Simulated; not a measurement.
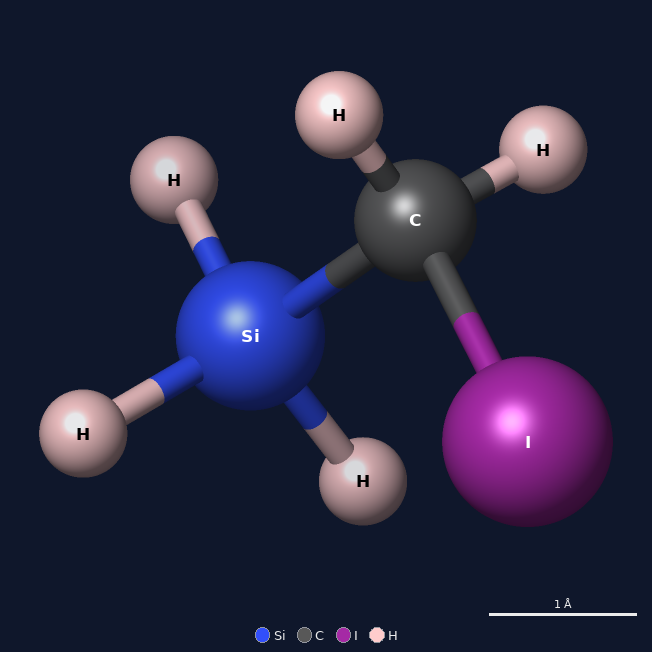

The structure as it stands in the input.

Input:

```yaml
crystal:
  periodic: [false, false, false]
  atoms:
    - {symbol: Si, position_ang: [-0.822168, 0.429485, -0.186855]}
    - {symbol: C, position_ang: [0.904149, -0.289673, -0.030801]}
    - {symbol: I, position_ang: [0.961836, -1.691431, 1.586570]}
    - {symbol: H, position_ang: [-1.791901, -0.660076, -0.456805]}
    - {symbol: H, position_ang: [-0.843637, 1.400039, -1.316821]}
    - {symbol: H, position_ang: [-1.183909, 1.130355, 1.069467]}
    - {symbol: H, position_ang: [1.655345, 0.464730, 0.197489]}
    - {symbol: H, position_ang: [1.212484, -0.840528, -0.917943]}
basis:
  gaussian: {orbitals: def2-SVP}
hamiltonian: {xc: {name: r2SCAN}, dispersion: d4}
md: {timestep: 2 fs, n_steps: 50, ensemble: nvt_nose_hoover, temperature: 500, initial_velocities: maxwell_boltzmann, seed: 101}
```

It was started with:

```sh
dft run in.yaml --threads 2 --pin off --events-out ev --progress --plain --max-ram 4352MiB
```

Output (its end):

```
mean field -17094.91431451 eV, -628.2265137092 hartree, gradient 2.6e-5 eV, S^2 0.000000; 0 other end points of the search recorded, 0 dependent functions left out
the calculation of the forces begins
reference -17094.91432374 eV, -628.2265140482 hartree; 25, 25 occupied and 58, 58 virtual orbitals, 960 factors
md step    48: t =    96.00 fs  T =   363.6 K  F+E_penalty+E_count = -17094.95283030 eV  E_kin = 0.282012 eV  conserved = -17094.77497156 eV  (27 SCF iters, 3 dispersion substeps)
these checks for a lower state are left out or cut short: starts, cluster_reference, orbital_swaps, neighbouring_geometries, increment
960 factors; their error is unknown
mean field -17095.03056296 eV, -628.2307857611 hartree, gradient 2.6e-5 eV, S^2 0.000000; 0 other end points of the search recorded, 0 dependent functions left out
the calculation of the forces begins
reference -17095.03057199 eV, -628.2307860928 hartree; 25, 25 occupied and 58, 58 virtual orbitals, 960 factors
md step    49: t =    98.00 fs  T =   465.0 K  F+E_penalty+E_count = -17095.06906527 eV  E_kin = 0.360649 eV  conserved = -17094.81847563 eV  (27 SCF iters, 3 dispersion substeps)
these checks for a lower state are left out or cut short: starts, cluster_reference, orbital_swaps, neighbouring_geometries, increment
960 factors; their error is unknown
mean field -17094.74004978 eV, -628.2201095985 hartree, gradient 1.7e-5 eV, S^2 0.000000; 0 other end points of the search recorded, 0 dependent functions left out
the calculation of the forces begins
reference -17094.74005869 eV, -628.2201099257 hartree; 25, 25 occupied and 58, 58 virtual orbitals, 960 factors
960 factors; their error is unknown
mean field -17094.74004978 eV, -628.2201095985 hartree, gradient 1.7e-5 eV, S^2 0.000000; 1 other end points of the search recorded, 0 dependent functions left out
the calculation of the forces begins
reference -17094.74005869 eV, -628.2201099257 hartree; 25, 25 occupied and 58, 58 virtual orbitals, 960 factors
md step    50: t =   100.00 fs  T =   195.0 K  F+E_penalty+E_count = -17094.77859667 eV  E_kin = 0.151207 eV  conserved = -17094.74215803 eV  (26 SCF iters, 3 dispersion substeps)
Total energy: -17094.77860558 eV, -628.2215264979 hartree
Atom 0 at    -0.899162     0.511501    -0.255765 Å, force     2.079350    -1.631986     1.904469 eV/Å
Atom 1 at     0.888109    -0.270420    -0.056631 Å, force    -3.199714    -0.142349     1.787950 eV/Å
Atom 2 at     0.979287    -1.712274     1.605034 Å, force    -0.082371     0.162803    -0.281694 eV/Å
Atom 3 at    -1.745582    -0.634560    -0.542495 Å, force    -0.719507    -0.258642    -0.192949 eV/Å
Atom 4 at    -0.680302     1.426881    -1.282974 Å, force    -0.130885     1.465806    -1.767365 eV/Å
Atom 5 at    -1.114541     1.191372     1.026482 Å, force    -0.508547     0.215800     0.290059 eV/Å
Atom 6 at     1.620114     0.423519     0.192107 Å, force     1.689063     1.611407     0.376479 eV/Å
Atom 7 at     1.108022    -0.803184    -0.914611 Å, force     0.872611    -1.422838    -2.116950 eV/Å
Dipole moment:    -0.111460     0.267954    -0.311090 e Å
```

Self-consistency was reached.

A run of the calculation behind this (8 atoms in its input) needed 89 s of wall time on 2 threads of Intel Xeon at 2.6 GHz. The host was shared, so the time is rough. The program was a development build.
